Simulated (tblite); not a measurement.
# A workflow on C2H9B2O− (SMILES B[BH2-]OCC)

Aim: energy and forces (GFN1-xTB), then energy and forces (GFN1-xTB), then energy and forces (GFN1-xTB) of C2H9B2O−. 

The calculation is run with tblite 0.8.0.

## 1. The molecule

C2H9B2O−: 14 atoms, total charge -1, spin state singlet. SMILES: `B[BH2-]OCC`. The coordinates come from a GFN2-xTB relaxation. This is one conformer, not always the lowest.

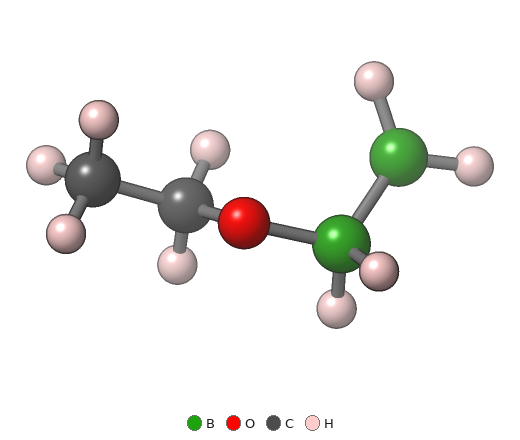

Viewed from a chosen angle; boron green, oxygen red, carbon dark grey, hydrogen pink.

## 2. Energy and forces at GFN1-xTB (GBSA cs2, electronic temperature 50 K) (run 1)

File calc.py:

```python
"""GFN1-xTB energy and gradient"""
import json
import numpy as np
from tblite.interface import Calculator
from tblite.interface import symbols_to_numbers

geometry = """
B      0.656230     0.300270     2.287950
B     -0.553520     0.864580     1.260010
O     -0.243890     0.794720    -0.266250
C     -0.191070    -0.476640    -0.754060
C      0.205640    -0.478850    -2.238300
H      1.734320    -0.112130     1.979430
H      0.516070     0.305140     3.475300
H     -0.767050     2.051970     1.459420
H     -1.629830     0.270920     1.444960
H      0.538720    -1.106620    -0.195390
H     -1.175080    -0.998000    -0.655200
H      0.247330    -1.497710    -2.626900
H      1.181100    -0.011200    -2.355820
H     -0.518970     0.093560    -2.815150
"""
lines = [l.split() for l in geometry.strip().splitlines()]
symbols = [l[0] for l in lines]
numbers = np.array(symbols_to_numbers(symbols))
positions = np.array([l[1:4] for l in lines], float) / 0.5291772

tb = Calculator("GFN1-xTB", numbers, positions, charge=-1, uhf=0)
tb.set("temperature", 50 * 3.166811563e-6)  # kB T in hartree
tb.add("gbsa-solvation", "cs2")
wfn = tb.singlepoint()

print(f"Energy: {wfn.get('energy') * 27.211386:.8f} eV")
eps = np.atleast_2d(wfn.get("orbital-energies")) * 27.211386
occ = np.atleast_2d(wfn.get("orbital-occupations"))
filled = occ.sum(axis=0) if eps.shape[0] == 1 else occ[0]
homo = np.nonzero(filled > 0.5)[0].max()
print("  MO   occupation   energy/eV")
for i in range(max(0, homo - 4), min(eps.shape[1], homo + 5)):
    print(f"{i + 1:4d} {filled[i]:10.4f} {eps[0, i]:12.4f}")
mu = wfn.get("dipole") * 2.541746
print(f"Dipole moment: {np.linalg.norm(mu):.4f} D, components " + " ".join(f"{c:.4f}" for c in mu))
q = wfn.get("charges")
g = wfn.get("gradient")
print("atom     charge      dE/dx        dE/dy        dE/dz   (Eh/bohr)")
for i, s in enumerate(symbols):
    print(f"{s:<2}{i + 1:<3} {q[i]:9.4f} {g[i, 0]:12.7f} {g[i, 1]:12.7f} {g[i, 2]:12.7f}")
print(f"gradient norm {np.linalg.norm(g):.6f} Eh/bohr")
out = {k: np.asarray(wfn.get(k)).tolist() for k in ("energy", "gradient", "charges", "dipole", "orbital-energies", "orbital-occupations")}
out.update(symbols=symbols, positions=(positions * 0.529177210903).tolist())
json.dump(out, open("results.json", "w"))
```

Run with:

```sh
python calc.py
```

What it wrote:

```text
------------------------------------------------------------
  cycle        total energy    energy error   density error
------------------------------------------------------------
      1     -16.72926021715  -1.6880056E+01   5.7125325E-01
      2     -16.83087348128  -1.0161326E-01   3.3488236E-01
      3     -16.83247344165  -1.5999604E-03   6.9044925E-02
      4     -16.83555017206  -3.0767304E-03   1.0535405E-02
      5     -16.83573677756  -1.8660550E-04   5.0275576E-03
      6     -16.83579686667  -6.0089105E-05   1.2254319E-03
      7     -16.83580013160  -3.2649259E-06   2.8422609E-04
      8     -16.83580030833  -1.7673555E-07   3.8673643E-05
      9     -16.83580031144  -3.1128700E-09   3.7821633E-06
------------------------------------------------------------

 total:                                   0.008 sec
Energy: -458.12546089 eV
  MO   occupation   energy/eV
  11     2.0000      -9.9625
  12     2.0000      -9.5047
  13     2.0000      -9.4690
  14     2.0000      -8.6572
  15     2.0000      -7.8832
  16     0.0000      -4.7065
  17     0.0000      -1.7139
  18     0.0000      -0.7208
  19     0.0000      -0.2414
Dipole moment: 6.7181 D, components 1.2202 -4.5679 -4.7727
atom     charge      dE/dx        dE/dy        dE/dz   (Eh/bohr)
B 1      0.0395    0.0133277   -0.0058860    0.0102994
B 2      0.0724   -0.0053644    0.0020925   -0.0008478
O 3     -0.5741   -0.0027722   -0.0180582   -0.0053888
C 4      0.2345    0.0010773    0.0183683    0.0048703
C 5     -0.1119   -0.0002525    0.0011031    0.0012395
H 6     -0.1449   -0.0067503    0.0024588    0.0012054
H 7     -0.1510    0.0006129   -0.0000564   -0.0065196
H 8     -0.1605    0.0008250   -0.0052160   -0.0055687
H 9     -0.1757    0.0014461    0.0011991   -0.0049835
H 10    -0.0294   -0.0014136    0.0028976    0.0019407
H 11    -0.0339    0.0001885    0.0020987    0.0019303
H 12     0.0026    0.0000962   -0.0008241   -0.0005863
H 13     0.0164   -0.0019792   -0.0000973    0.0010488
H 14     0.0160    0.0009584   -0.0000802    0.0013602
gradient norm 0.035979 Eh/bohr
```

Run time: 0.18 s. Hardware: 1 thread of Intel Xeon at 2.70GHz, shared host.

## 3. Energy and gradient at GFN1-xTB (GBSA cs2) (run 2)

File job.py:

```python
import json
import numpy as np
from tblite.interface import Calculator
from tblite.interface import symbols_to_numbers

geometry = """
B      0.656230     0.300270     2.287950
B     -0.553520     0.864580     1.260010
O     -0.243890     0.794720    -0.266250
C     -0.191070    -0.476640    -0.754060
C      0.205640    -0.478850    -2.238300
H      1.734320    -0.112130     1.979430
H      0.516070     0.305140     3.475300
H     -0.767050     2.051970     1.459420
H     -1.629830     0.270920     1.444960
H      0.538720    -1.106620    -0.195390
H     -1.175080    -0.998000    -0.655200
H      0.247330    -1.497710    -2.626900
H      1.181100    -0.011200    -2.355820
H     -0.518970     0.093560    -2.815150
"""
lines = [l.split() for l in geometry.strip().splitlines()]
symbols = [l[0] for l in lines]
numbers = np.array(symbols_to_numbers(symbols))
positions = np.array([l[1:4] for l in lines], float) / 0.52917721

tb = Calculator("GFN1-xTB", numbers, positions, charge=-1, uhf=0)
tb.set("temperature", 300 * 3.166811563e-6)
tb.add("gbsa-solvation", "cs2")
res = tb.singlepoint()

print(f"Energy: {res.get('energy'):.8f} Eh")
eps = np.atleast_2d(res.get("orbital-energies")) * 27.211386
occ = np.atleast_2d(res.get("orbital-occupations"))
filled = occ.sum(axis=0) if eps.shape[0] == 1 else occ[0]
homo = np.nonzero(filled > 0.5)[0].max()
print("  MO   occupation   energy/eV")
for i in range(max(0, homo - 4), min(eps.shape[1], homo + 5)):
    print(f"{i + 1:4d} {filled[i]:10.4f} {eps[0, i]:12.4f}")
mu = res.get("dipole") * 2.541746
print(f"Dipole moment: {np.linalg.norm(mu):.4f} D, components " + " ".join(f"{c:.4f}" for c in mu))
q = res.get("charges")
g = res.get("gradient")
print("atom     charge      dE/dx        dE/dy        dE/dz   (Eh/bohr)")
for i, s in enumerate(symbols):
    print(f"{s:<2}{i + 1:<3} {q[i]:9.4f} {g[i, 0]:12.7f} {g[i, 1]:12.7f} {g[i, 2]:12.7f}")
print(f"gradient norm {np.linalg.norm(g):.6f} Eh/bohr")
out = {k: np.asarray(res.get(k)).tolist() for k in ("energy", "gradient", "charges", "dipole", "orbital-energies", "orbital-occupations")}
out.update(symbols=symbols, positions=(positions * 0.529177210903).tolist())
json.dump(out, open("results.json", "w"))
```

Run with:

```sh
python job.py
```

What it wrote:

```text
------------------------------------------------------------
  cycle        total energy    energy error   density error
------------------------------------------------------------
      1     -16.72926022253  -1.6880056E+01   5.7125326E-01
      2     -16.83087347868  -1.0161326E-01   3.3488236E-01
      3     -16.83247343890  -1.5999602E-03   6.9044921E-02
      4     -16.83555016956  -3.0767307E-03   1.0535405E-02
      5     -16.83573677509  -1.8660553E-04   5.0275582E-03
      6     -16.83579686421  -6.0089119E-05   1.2254320E-03
      7     -16.83580012914  -3.2649262E-06   2.8422608E-04
      8     -16.83580030587  -1.7673554E-07   3.8673641E-05
      9     -16.83580030898  -3.1128771E-09   3.7821636E-06
------------------------------------------------------------

 total:                                   0.015 sec
Energy: -16.83580031 Eh
  MO   occupation   energy/eV
  11     2.0000      -9.9625
  12     2.0000      -9.5047
  13     2.0000      -9.4690
  14     2.0000      -8.6572
  15     2.0000      -7.8832
  16     0.0000      -4.7065
  17     0.0000      -1.7139
  18     0.0000      -0.7208
  19     0.0000      -0.2414
Dipole moment: 6.7181 D, components 1.2202 -4.5679 -4.7727
atom     charge      dE/dx        dE/dy        dE/dz   (Eh/bohr)
B 1      0.0395    0.0133277   -0.0058860    0.0102994
B 2      0.0724   -0.0053644    0.0020925   -0.0008478
O 3     -0.5741   -0.0027722   -0.0180582   -0.0053888
C 4      0.2345    0.0010773    0.0183683    0.0048703
C 5     -0.1119   -0.0002525    0.0011031    0.0012395
H 6     -0.1449   -0.0067503    0.0024588    0.0012054
H 7     -0.1510    0.0006129   -0.0000564   -0.0065196
H 8     -0.1605    0.0008250   -0.0052160   -0.0055687
H 9     -0.1757    0.0014461    0.0011991   -0.0049835
H 10    -0.0294   -0.0014136    0.0028976    0.0019407
H 11    -0.0339    0.0001885    0.0020987    0.0019303
H 12     0.0026    0.0000962   -0.0008240   -0.0005863
H 13     0.0164   -0.0019792   -0.0000973    0.0010488
H 14     0.0160    0.0009584   -0.0000802    0.0013602
gradient norm 0.035979 Eh/bohr
```

Run time: 0.37 s. Hardware: 1 thread of Intel Xeon at 2.70GHz, shared host.

## 4. Energy and forces at GFN1-xTB (GBSA cs2, electronic temperature 1000 K) (run 3)

File calc.py:

```python
"""GFN1-xTB energy and gradient"""
import json
import numpy as np
from tblite.interface import Calculator

symbols = ["B", "B", "O", "C", "C", "H", "H", "H", "H", "H", "H", "H", "H", "H"]
numbers = np.array([5, 5, 8, 6, 6, 1, 1, 1, 1, 1, 1, 1, 1, 1])
positions = np.array([
    [0.656230, 0.300270, 2.287950],
    [-0.553520, 0.864580, 1.260010],
    [-0.243890, 0.794720, -0.266250],
    [-0.191070, -0.476640, -0.754060],
    [0.205640, -0.478850, -2.238300],
    [1.734320, -0.112130, 1.979430],
    [0.516070, 0.305140, 3.475300],
    [-0.767050, 2.051970, 1.459420],
    [-1.629830, 0.270920, 1.444960],
    [0.538720, -1.106620, -0.195390],
    [-1.175080, -0.998000, -0.655200],
    [0.247330, -1.497710, -2.626900],
    [1.181100, -0.011200, -2.355820],
    [-0.518970, 0.093560, -2.815150],
]) / 0.52917721

tb = Calculator("GFN1-xTB", numbers, positions, charge=-1, uhf=0)
tb.set("temperature", 1000 * 3.166811563e-6)
tb.add("gbsa-solvation", "cs2")
wfn = tb.singlepoint()

print(f"E(total): {wfn.get('energy'):.8f} Eh")
eps = np.atleast_2d(wfn.get("orbital-energies")) * 27.211386
occ = np.atleast_2d(wfn.get("orbital-occupations"))
filled = occ.sum(axis=0) if eps.shape[0] == 1 else occ[0]
homo = np.nonzero(filled > 0.5)[0].max()
print("  MO   occupation   energy/eV")
for i in range(max(0, homo - 4), min(eps.shape[1], homo + 5)):
    print(f"{i + 1:4d} {filled[i]:10.4f} {eps[0, i]:12.4f}")
mu = wfn.get("dipole") * 2.541746
print(f"dipole: {np.linalg.norm(mu):.4f} D, components " + " ".join(f"{c:.4f}" for c in mu))
q = wfn.get("charges")
g = wfn.get("gradient")
print("atom     charge      dE/dx        dE/dy        dE/dz   (Eh/bohr)")
for i, s in enumerate(symbols):
    print(f"{s:<2}{i + 1:<3} {q[i]:9.4f} {g[i, 0]:12.7f} {g[i, 1]:12.7f} {g[i, 2]:12.7f}")
print(f"gradient norm {np.linalg.norm(g):.6f} Eh/bohr")
out = {k: np.asarray(wfn.get(k)).tolist() for k in ("energy", "gradient", "charges", "dipole", "orbital-energies", "orbital-occupations")}
out.update(symbols=symbols, positions=(positions * 0.529177210903).tolist())
json.dump(out, open("results.json", "w"))
```

Run with:

```sh
python calc.py
```

What it wrote:

```text
------------------------------------------------------------
  cycle        total energy    energy error   density error
------------------------------------------------------------
      1     -16.72926022255  -1.6880056E+01   5.7125326E-01
      2     -16.83087347886  -1.0161326E-01   3.3488236E-01
      3     -16.83247343738  -1.5999585E-03   6.9044925E-02
      4     -16.83555016936  -3.0767320E-03   1.0535411E-02
      5     -16.83573677528  -1.8660592E-04   5.0275549E-03
      6     -16.83579686433  -6.0089057E-05   1.2254315E-03
      7     -16.83580012926  -3.2649243E-06   2.8422672E-04
      8     -16.83580030600  -1.7673647E-07   3.8673401E-05
      9     -16.83580030911  -3.1128273E-09   3.7821527E-06
------------------------------------------------------------

 total:                                   0.013 sec
E(total): -16.83580031 Eh
  MO   occupation   energy/eV
  11     2.0000      -9.9625
  12     2.0000      -9.5047
  13     2.0000      -9.4690
  14     2.0000      -8.6572
  15     2.0000      -7.8832
  16     0.0000      -4.7065
  17     0.0000      -1.7139
  18     0.0000      -0.7208
  19     0.0000      -0.2414
dipole: 6.7181 D, components 1.2202 -4.5679 -4.7727
atom     charge      dE/dx        dE/dy        dE/dz   (Eh/bohr)
B 1      0.0395    0.0133277   -0.0058860    0.0102994
B 2      0.0724   -0.0053644    0.0020925   -0.0008478
O 3     -0.5741   -0.0027722   -0.0180582   -0.0053888
C 4      0.2345    0.0010773    0.0183683    0.0048703
C 5     -0.1119   -0.0002525    0.0011031    0.0012395
H 6     -0.1449   -0.0067503    0.0024588    0.0012054
H 7     -0.1510    0.0006129   -0.0000564   -0.0065196
H 8     -0.1605    0.0008250   -0.0052160   -0.0055687
H 9     -0.1757    0.0014461    0.0011991   -0.0049835
H 10    -0.0294   -0.0014136    0.0028976    0.0019407
H 11    -0.0339    0.0001885    0.0020987    0.0019303
H 12     0.0026    0.0000962   -0.0008240   -0.0005863
H 13     0.0164   -0.0019792   -0.0000973    0.0010488
H 14     0.0160    0.0009584   -0.0000802    0.0013602
gradient norm 0.035979 Eh/bohr
```

Wall time 0.28 s (1 thread of Intel Xeon at 2.70GHz, shared host).

## 5. Results

| quantity | value |
| --- | --- |
| run 1, GFN1-xTB: total energy | -16.83580 Eh |
| run 1, GFN1-xTB: HOMO energy | -7.88 eV |
| run 1, GFN1-xTB: LUMO energy | -4.71 eV |
| run 1, GFN1-xTB: HOMO–LUMO gap | 3.18 eV |
| run 1, GFN1-xTB: largest force on an atom | 0.979 eV/Å |

In words: Mulliken charges (run 1, GFN1-xTB) run from -0.57 on O3 to +0.23 on C4. The largest force (run 3, GFN1-xTB) is 0.98 eV/Å: the shape isn't a stationary point for this species at this level. The largest force (run 2, GFN1-xTB) is 0.98 eV/Å: the shape isn't a stationary point for this species at this level. The largest force (run 1, GFN1-xTB) is 0.98 eV/Å: the shape isn't a stationary point for this species at this level. Mulliken charges (run 3, GFN1-xTB) run from -0.57 on O3 to +0.23 on C4.
